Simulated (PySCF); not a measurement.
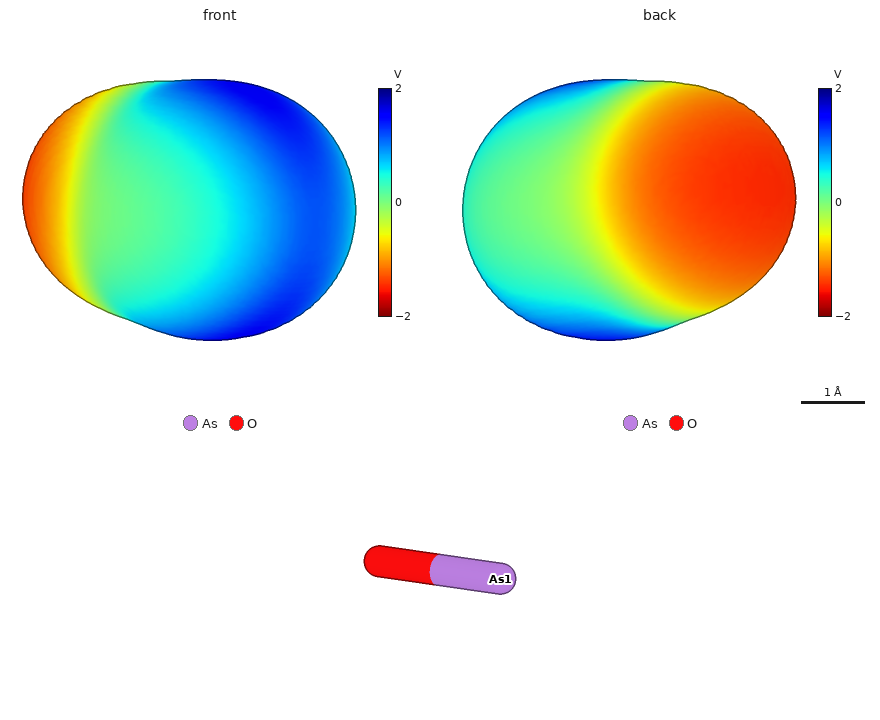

The picture shows: AsO (doublet). The molecular electrostatic potential painted on the density surface at 0.001 e/bohr³, seen from the front and from behind; red is negative and blue positive. The bare structure is drawn below in the same view.

Computed with PBE0/pcseg-1, non-relativistic, at a bond length of 1.646 Å (PySCF 2.14.0).

```xyz
2

As    0.0000    0.0000   -0.2896
O     0.0000    0.0000    1.3564
```

Describe the electrostatic potential map.

Answer. The most negative region (about −1.5 V, or −35 kcal/mol for a unit charge) lies over O2, the most positive (about +1.5 V, or +35 kcal/mol for a unit charge) over As1. O2 is a likely acceptor of a hydrogen bond.
